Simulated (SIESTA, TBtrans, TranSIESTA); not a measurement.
# Transport through 4 layers of Pd in Ag(100), on the host's in-plane sites (relaxed at zero bias, lead layers held)

Which level of theory is enough for the transmission of 4 layers of Pd in Ag(100), on the host's in-plane sites (relaxed at zero bias, lead layers held)? The current runs along the third cell vector; the first and last atoms are layers of the leads.

Main program and level: SIESTA 5.4.2, TranSIESTA 5.4.2 and TBtrans 5.4.2; PBE, numerical atomic orbitals (DZP), PseudoDojo norm-conserving files converted to PSML; other levels are named step by step, in the first sound run; inputs show where later runs differ.

In doubt: a PseudoDojo file used here is known to give poor structures and forces (step 2), which bears on pressures, cells, forces and phonons.

### Step 1. Set-up

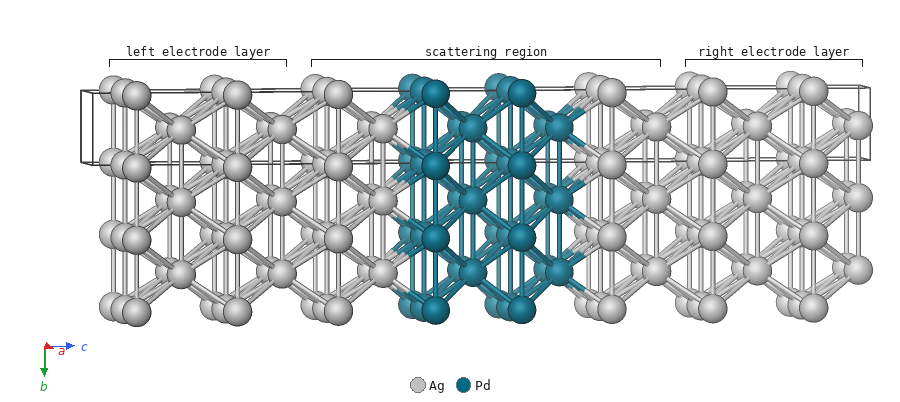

The cell as given, from the side, with the c axis across the page (silver light grey, palladium blue). 2×3×1 cells are drawn. Some periodic images of atoms are drawn too.

The cell holds 16 atoms: 12 Ag and 4 Pd. Cell: a = 2.934 Å, b = 2.934 Å, c = 32.003 Å, α = 90.0°, β = 90.0°, γ = 90.0°. Regions: left electrode layer, 4 atoms (4 Ag); scattering region, 8 atoms (4 Ag and 4 Pd); right electrode layer, 4 atoms (4 Ag). The structure's axis is c.

### Step 2. Relaxation with the leads held

The cell was put together by a script, and a conductance hangs on how the channel binds, so the channel relaxes first, in a cell of fixed length. The input lists the atoms that are held; the electrode layers are among them, since they must match the electrode run.

RELAX.fdf

```
SystemLabel RELAX
NumberOfAtoms 16
NumberOfSpecies 2
%block ChemicalSpeciesLabel
  1 47 Ag
  2 46 Pd
%endblock ChemicalSpeciesLabel
LatticeConstant 1.0 Ang
%block LatticeVectors
  2.934493 0.000000 0.000000
  0.000000 2.934493 0.000000
  0.000000 0.000000 32.002684
%endblock LatticeVectors
AtomicCoordinatesFormat Ang
%block AtomicCoordinatesAndAtomicSpecies
  0.000000 0.000000 1.037500 1
  1.467247 1.467247 3.112500 1
  0.000000 0.000000 5.187500 1
  1.467247 1.467247 7.262500 1
  0.000000 0.000000 9.337500 1
  1.467247 1.467247 11.412500 1
  0.000000 0.000000 13.337835 2
  1.467247 1.467247 15.113506 2
  0.000000 0.000000 16.889177 2
  1.467247 1.467247 18.664848 2
  0.000000 0.000000 20.590184 1
  1.467247 1.467247 22.665184 1
  0.000000 0.000000 24.740184 1
  1.467247 1.467247 26.815184 1
  0.000000 0.000000 28.890184 1
  1.467247 1.467247 30.965184 1
%endblock AtomicCoordinatesAndAtomicSpecies
XC.Functional GGA
XC.Authors PBE
PAO.BasisSize DZP
PAO.EnergyShift 0.01 Ry
PAO.SplitNorm 0.15
Mesh.Cutoff 300 Ry
ElectronicTemperature 800 K
Spin non-polarized
MaxSCFIterations 100
SCF.MustConverge false
SCF.DM.Tolerance 0.0002
SCF.H.Tolerance 0.002 eV
SCF.Mixer.Method Pulay
SCF.Mixer.Weight 0.05
SCF.Mixer.History 10
WriteMullikenPop 1
%block kgrid.MonkhorstPack
  10 0 0 0.0
  0 10 0 0.0
  0 0 2 0.0
%endblock kgrid.MonkhorstPack
Diag.ParallelOverK true
MD.TypeOfRun Broyden
MD.Steps 40
MD.MaxForceTol 0.05 eV/Ang
MD.MaxDispl 0.15 Ang
Geometry.Must.Converge false
WriteForces true
WriteMDXmol true
%block Geometry.Constraints
  atom [1 -- 4]
  atom [13 -- 16]
%endblock Geometry.Constraints
```

The run is started by

```bash
$ OMP_NUM_THREADS=1 mpirun -n 4 siesta RELAX.fdf > relax.out
```

The log of the run:

```text
[set-up: chosen lines alone; mixer, timer, moment and ruler lines and repeats of a warning are left out throughout]
                           *  WELCOME TO SIESTA  *
reinit: Reading from file RELAX.fdf
reinit: System Label: RELAX
Semicore shell(s) with  8 electrons included in the valence for Ag
Semicore shell(s) with  8 electrons included in the valence for Pd
%block PAO.Basis                 # Define Basis set
# WARNING: This information might be incomplete!
Ag                    5                    # Species label, number of l-shells
 n=4   0   1                         # n, l, Nzeta
   2.481
   1.000
 n=5   0   2                         # n, l, Nzeta
   6.899      5.057
   1.000      1.000
 n=4   1   1                         # n, l, Nzeta
   2.799
   1.000
 n=5   1   1                         # n, l, Nzeta
   6.899
   1.000
 n=4   2   2                         # n, l, Nzeta
   4.369      2.859
   1.000      1.000
Pd                    5                    # Species label, number of l-shells
 n=4   0   1                         # n, l, Nzeta
   2.568
   1.000
 n=5   0   2                         # n, l, Nzeta
   7.504      5.540
   1.000      1.000
 n=4   1   1                         # n, l, Nzeta
   2.914
   1.000
 n=5   1   1                         # n, l, Nzeta
   7.504
   1.000
 n=4   2   2                         # n, l, Nzeta
   4.908      3.224
   1.000      1.000
%endblock PAO.Basis
siesta: System type = bulk
initatomlists: Number of atoms, orbitals, and projectors:     16   304   288
redata: Spin configuration                          = none
redata: Mesh Cutoff                                 =   300.0000 Ry
redata: Max. number of SCF Iter                     =      100
Total number of electrons:   300.000000
siesta: k-grid: Number of k-points = 116
  [ 1 -- 4 ]
  [ 13 -- 16 ]
                        Begin Broyden opt. move =      0
Attempting to read DM from file... Failed...
InitMesh: MESH = 32 x 32 x 360 = 368640
InitMesh: Mesh cutoff (required, used) =   300.000   328.652 Ry
[...]
iscf     Eharris(eV)        E_KS(eV)     FreeEng(eV)     dDmax    Ef(eV) dHmax(eV)
   scf:    1   -62852.086516   -64529.427662   -64529.591362  1.303552 -1.381952252.512104
   scf:    2    32490.250192   -35681.300048   -35681.473632 16.791939  3.321741**********
   scf:    3   -60205.661615   -65112.724363   -65112.787353 17.005905 -1.825720125.172467
   scf:    4   -65334.594188   -65322.274894   -65322.448714  0.195956 -1.901531 13.723306
   scf:    5   -65319.490624   -65327.196119   -65327.359649  0.227169 -2.104703 33.121399
   scf:    6   -65036.363471   -65259.709024   -65259.795020  0.248314 -2.689968 86.854030
   scf:    7   -64070.882310   -65029.877120   -65030.046973  0.329040 -2.001311170.403155
   scf:    8   -65379.759641   -65228.627211   -65228.793631  0.101725 -2.358476102.994155
   scf:    9   -65230.229826   -65229.685698   -65229.851608  0.024321 -2.364709104.889774
   scf:   10   -65270.545524   -65250.677833   -65250.842802  0.019104 -2.408019 95.897741
   scf:   11   -65377.700351   -65329.036751   -65329.206170  0.064905 -2.654419 43.780629
   scf:   12   -65346.235483   -65348.767410   -65348.924369  0.073447 -2.864286  3.294809
[... 93 or more further cycles, with the geometry moves between them ...]
   scf:    1   -65341.793547   -65346.542943   -65346.694855  0.012870 -2.966723 14.471535
   scf:    2   127669.885599    -1137.594906    -1137.686559 30.100025  4.544650**********
   scf:    3   -65778.398195   -65348.995932   -65349.159175 30.089640 -2.919189  0.955563
   scf:    4   -65348.994590   -65349.004454   -65349.166698  0.002615 -2.924809  0.427394
   scf:    5   -65349.002126   -65349.005172   -65349.167657  0.000918 -2.923665  0.324111
   scf:    6   -65349.005799   -65349.006270   -65349.168877  0.000571 -2.923075  0.120076
   scf:    7   -65349.006540   -65349.006579   -65349.169057  0.000329 -2.924050  0.050877
   scf:    8   -65349.006228   -65349.006485   -65349.169040  0.000309 -2.923851  0.073758
   scf:    9   -65349.006582   -65349.006537   -65349.169072  0.000033 -2.923989  0.048101
   scf:   10   -65349.006636   -65349.006605   -65349.169096  0.000086 -2.924257  0.011801
mix: Pulay -- inversion failed, > SVD [rank/size] 2 / 9
   scf:   11   -65349.006578   -65349.006593   -65349.169098  0.000035 -2.924201  0.007596
   scf:   12   -65349.006610   -65349.006602   -65349.169099  0.000096 -2.924345  0.001238
SCF Convergence by DM+H criterion
max |DM_out - DM_in|         :     0.0000962962
max |H_out - H_in|      (eV) :     0.0012375321
SCF cycle converged after 12 iterations
[...]
siesta: E_KS(eV) =           -65349.0066
[...]
Max    0.021756    constrained
[...]
outcoor: Relaxed atomic coordinates (Ang):
[...]
siesta: Final energy (eV):
siesta:  Band Struct. =   -9568.374454
siesta:       Kinetic =   22235.496406
siesta:       Hartree =   15407.531822
siesta:         Edftu =       0.000000
siesta:       Eso     =       0.000000
siesta:    Ext. field =       0.000000
siesta:         Exch. =   -9316.381406
siesta:         Corr. =    -544.017670
siesta:     Bulk bias =       0.000000
siesta:   Exch.-corr. =   -9860.399076
siesta:  Ion-electron =  -54389.285431
siesta:       Ion-ion =  -38742.350324
siesta:       Ekinion =       0.000000
siesta: D3 dispersion =       0.000000
siesta:         Total =  -65349.006602
siesta:         Fermi =      -2.924345
[...]
WARNING: BASIS_ENTHALPY and BASIS_HARRIS_ENTHALPY files are deprecated. They will be removed in future releases.
[...]
Mulliken Atomic Populations:
Atom #   charge [q] valence [e]  Species
     1    -0.000169   19.000169  Ag
     2     0.000244   18.999756  Ag
     3     0.000171   18.999829  Ag
     4     0.001194   18.998806  Ag
     5    -0.013007   19.013007  Ag
     6     0.171649   18.828351  Ag
     7    -0.176442   18.176442  Pd
     8     0.016365   17.983635  Pd
     9     0.016344   17.983656  Pd
    10    -0.176376   18.176376  Pd
    11     0.171593   18.828407  Ag
    12    -0.013012   19.013012  Ag
    13     0.001203   18.998797  Ag
    14     0.000172   18.999828  Ag
    15     0.000243   18.999757  Ag
    16    -0.000170   19.000170  Ag
--------------------
 Total     0.000000
[...]
Job completed
Job completed
```

Wall time 8.3 min (4 MPI ranks of Arm Neoverse V1, shared host); peak memory 1 GiB.

Step by step:

| step | energy less that of the first step (eV) |
| --- | --- |
| 1 | 0.0000 |
| 2 | -0.0044 |
| 3 | -0.0121 |
| 4 | -0.0158 |
| 5 | -0.0164 |
| 6 | -0.0166 |
| 7 | -0.0162 |

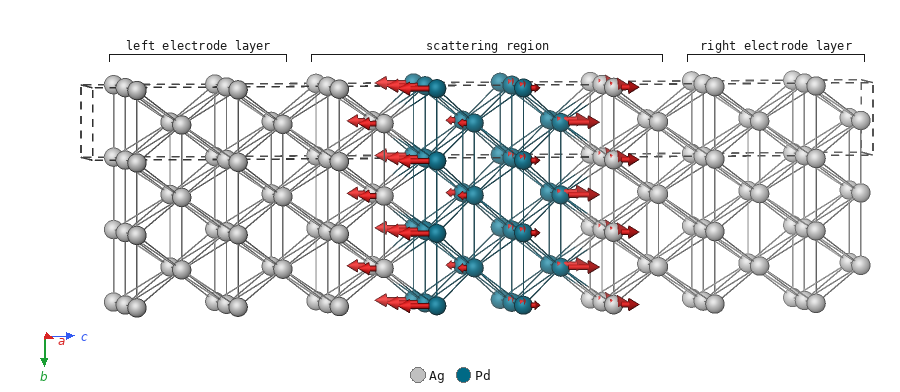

Displacements in the relaxation, exaggerated; the longest in the cell stands for 0.07 Å. 2×3×1 cells are drawn. Some periodic images of atoms are drawn too.

The atoms that moved most (Å):

| atom | dx | dy | dz | length |
| --- | --- | --- | --- | --- |
| Pd7 | 0.000 | 0.000 | -0.071 | 0.071 |
| Pd10 | 0.000 | 0.000 | 0.071 | 0.071 |
| Ag11 | 0.000 | 0.000 | 0.041 | 0.041 |
| Ag6 | 0.000 | 0.000 | -0.041 | 0.041 |
| Pd8 | 0.000 | 0.000 | -0.021 | 0.021 |
| Pd9 | 0.000 | 0.000 | 0.021 | 0.021 |

The relaxed structure:

```xyz
16
Lattice="2.9345 0.0000 0.0000 0.0000 2.9345 0.0000 0.0000 0.0000 32.0027" Properties=species:S:1:pos:R:3 pbc="T T T"
Ag    0.0000    0.0000    1.0375
Ag    1.4672    1.4672    3.1125
Ag    0.0000    0.0000    5.1875
Ag    1.4672    1.4672    7.2625
Ag    0.0000    0.0000    9.3334
Ag    1.4672    1.4672   11.3717
Pd    0.0000    0.0000   13.2666
Pd    1.4672    1.4672   15.0924
Pd    0.0000    0.0000   16.9103
Pd    1.4672    1.4672   18.7360
Ag   -0.0001   -0.0001   20.6311
Ag    1.4672    1.4672   22.6693
Ag    0.0000    0.0000   24.7402
Ag    1.4672    1.4672   26.8152
Ag    0.0000    0.0000   28.8902
Ag    1.4672    1.4672   30.9652
```

Numbers from this step:

```yaml
free_energy: -65349.1691 eV
fermi_energy: -2.924 eV
orbitals: 304
largest_force_component_on_a_free_atom: 0.02176 eV/Å
geometry_steps: 8
```

The path lists 7 of the run's 8 geometries; the energy of the last one is missing from the table. From the first geometry to the last the energy changes by -0.0181 eV.

### Step 3. One principal layer of the lead

This step: PBE, numerical atomic orbitals (DZP), PseudoDojo norm-conserving files converted to PSML; periodic bulk run (SIESTA 5.4.2).

System of this step: principal layer of the lead. The cell holds 4 atoms: 4 Ag. Its edges and angles: a = 2.934 Å, b = 2.934 Å, c = 8.300 Å, α = 90.0°, β = 90.0°, γ = 90.0°. The structure's axis is c.

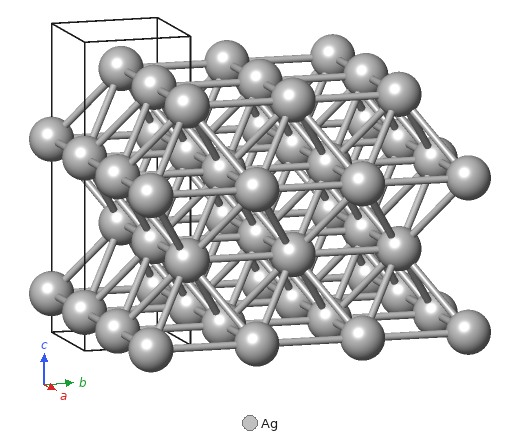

The cell of this step (silver light grey). 3×3×1 cells are drawn. Some periodic images of atoms are drawn too.

First the electrode alone: a periodic run of one principal layer, saved for the self-energies. Its Fermi level is the reference for all that follows.

ELEC.fdf

```
SystemLabel ELEC
NumberOfAtoms 4
NumberOfSpecies 2
%block ChemicalSpeciesLabel
  1 47 Ag
  2 46 Pd
%endblock ChemicalSpeciesLabel
LatticeConstant 1.0 Ang
%block LatticeVectors
  2.934493 0.000000 0.000000
  0.000000 2.934493 0.000000
  0.000000 0.000000 8.300000
%endblock LatticeVectors
AtomicCoordinatesFormat Ang
%block AtomicCoordinatesAndAtomicSpecies
  0.000000 0.000000 1.037500 1
  1.467247 1.467247 3.112500 1
  0.000000 0.000000 5.187500 1
  1.467247 1.467247 7.262500 1
%endblock AtomicCoordinatesAndAtomicSpecies
XC.Functional GGA
XC.Authors PBE
PAO.BasisSize DZP
PAO.EnergyShift 0.01 Ry
PAO.SplitNorm 0.15
Mesh.Cutoff 300 Ry
ElectronicTemperature 300 K
Spin non-polarized
MaxSCFIterations 200
SCF.MustConverge true
SCF.DM.Tolerance 0.0001
SCF.H.Tolerance 0.001 eV
SCF.Mixer.Method Pulay
SCF.Mixer.Weight 0.05
SCF.Mixer.History 10
WriteMullikenPop 1
%block kgrid.MonkhorstPack
  10 0 0 0.0
  0 10 0 0.0
  0 0 12 0.0
%endblock kgrid.MonkhorstPack
Diag.ParallelOverK true
TS.HS.Save true
TS.DE.Save true
```

The run is started by

```bash
$ OMP_NUM_THREADS=1 mpirun -n 4 siesta ELEC.fdf > dzp.lead.out
```

The log of the run:

```text
[set-up: chosen lines alone; mixer, timer, moment and ruler lines and repeats of a warning are left out throughout]
                           *  WELCOME TO SIESTA  *
reinit: Reading from file ELEC.fdf
reinit: System Label: ELEC
Semicore shell(s) with  8 electrons included in the valence for Ag
Semicore shell(s) with  8 electrons included in the valence for Pd
%block PAO.Basis                 # Define Basis set
# WARNING: This information might be incomplete!
Ag                    5                    # Species label, number of l-shells
 n=4   0   1                         # n, l, Nzeta
   2.481
   1.000
 n=5   0   2                         # n, l, Nzeta
   6.899      5.057
   1.000      1.000
 n=4   1   1                         # n, l, Nzeta
   2.799
   1.000
 n=5   1   1                         # n, l, Nzeta
   6.899
   1.000
 n=4   2   2                         # n, l, Nzeta
   4.369      2.859
   1.000      1.000
Pd                    5                    # Species label, number of l-shells
 n=4   0   1                         # n, l, Nzeta
   2.568
   1.000
 n=5   0   2                         # n, l, Nzeta
   7.504      5.540
   1.000      1.000
 n=4   1   1                         # n, l, Nzeta
   2.914
   1.000
 n=5   1   1                         # n, l, Nzeta
   7.504
   1.000
 n=4   2   2                         # n, l, Nzeta
   4.908      3.224
   1.000      1.000
%endblock PAO.Basis
siesta: System type = bulk
initatomlists: Number of atoms, orbitals, and projectors:      4    76    72
redata: Spin configuration                          = none
redata: Mesh Cutoff                                 =   300.0000 Ry
redata: Max. number of SCF Iter                     =      200
Total number of electrons:    76.000000
siesta: k-grid: Number of k-points = 660
Attempting to read DM from file... Failed...
InitMesh: MESH = 32 x 32 x 90 = 92160
InitMesh: Mesh cutoff (required, used) =   300.000   324.961 Ry
[...]
iscf     Eharris(eV)        E_KS(eV)     FreeEng(eV)     dDmax    Ef(eV) dHmax(eV)
   scf:    1   -16813.320232   -16851.165799   -16851.169109  1.344893 -0.320933 13.184916
   scf:    2   -16860.070717   -16855.728457   -16855.730987  0.179246 -0.621966 11.371244
   scf:    3   -16873.970710   -16868.509598   -16868.513023  0.853239 -1.947045  0.536641
   scf:    4   -16868.221364   -16868.425286   -16868.428471  0.082885 -2.102119  0.939258
   scf:    5   -16868.576825   -16868.511838   -16868.515224  0.074983 -2.140348  0.404751
   scf:    6   -16868.531860   -16868.528106   -16868.531487  0.037732 -2.114794  0.048035
   scf:    7   -16868.525503   -16868.527459   -16868.530846  0.013138 -2.123498  0.095260
mix: Pulay -- inversion failed, > SVD [rank/size] 4 / 6
   scf:    8   -16868.528881   -16868.528330   -16868.531717  0.004719 -2.115135  0.020217
   scf:    9   -16868.528412   -16868.528379   -16868.531765  0.001922 -2.115201  0.005192
   scf:   10   -16868.528385   -16868.528383   -16868.531769  0.000609 -2.115231  0.000480
   scf:   11   -16868.528383   -16868.528383   -16868.531768  0.000185 -2.115243  0.000938
   scf:   12   -16868.528383   -16868.528383   -16868.531768  0.000060 -2.115252  0.001376
   scf:   13   -16868.528383   -16868.528383   -16868.531769  0.000138 -2.115308  0.000025
   scf:   14   -16868.528383   -16868.528383   -16868.531769  0.000000 -2.115308  0.000022
SCF Convergence by DM+H criterion
max |DM_out - DM_in|         :     0.0000004490
max |H_out - H_in|      (eV) :     0.0000222612
SCF cycle converged after 14 iterations
[...]
siesta: E_KS(eV) =           -16868.5284
[...]
Max    0.003263    constrained
[...]
siesta: Final energy (eV):
siesta:  Band Struct. =   -2409.512010
siesta:       Kinetic =    5764.240792
siesta:       Hartree =    3974.361369
siesta:         Edftu =       0.000000
siesta:       Eso     =       0.000000
siesta:    Ext. field =       0.000000
siesta:         Exch. =   -2381.760630
siesta:         Corr. =    -137.866713
siesta:     Bulk bias =       0.000000
siesta:   Exch.-corr. =   -2519.627343
siesta:  Ion-electron =  -14013.649716
siesta:       Ion-ion =  -10073.853485
siesta:       Ekinion =       0.000000
siesta: D3 dispersion =       0.000000
siesta:         Total =  -16868.528383
siesta:         Fermi =      -2.115308
[...]
WARNING: BASIS_ENTHALPY and BASIS_HARRIS_ENTHALPY files are deprecated. They will be removed in future releases.
[...]
Mulliken Atomic Populations:
Atom #   charge [q] valence [e]  Species
     1    -0.000000   19.000000  Ag
     2     0.000000   19.000000  Ag
     3    -0.000000   19.000000  Ag
     4     0.000000   19.000000  Ag
--------------------
 Total    -0.000000
[...]
Job completed
Job completed
```

Elapsed: 17 s, on 4 MPI ranks; peak memory 0.74 GiB.

This step gave:

| Property | Result |
| --- | --- |
| free energy | -16868.5318 eV |
| Fermi energy | -2.115 eV |
| orbitals | 76 |
| largest coupling past the next principal layer | 0 eV |

SIESTA lists orbital radii in bohr. The longest on the lead's atoms, 6.90 bohr, is 3.65 Å, so two such orbitals overlap up to 7.30 Å; the nearest atoms of layers two apart are 10.58 Å apart. The projectors of the pseudopotentials let the Hamiltonian reach a little farther than the overlap.

The open system couples each principal layer to its neighbours alone. The stored Hamiltonian has no element past the next layer.

(Continued in part 2 of 4.)

[Logs are printed without paths, hosts, clocks, repeated set-up lines and the standing remarks that a program may print on its own settings, such as how far it seeks lower states.]

[Hosts, paths, dates, database ids (printed as entryN), source tags and the programs' standing remarks are cut or masked in the printed files.]

[The hand estimate by Mott's formula is printed only where it lies within 25 % of the full integral.]
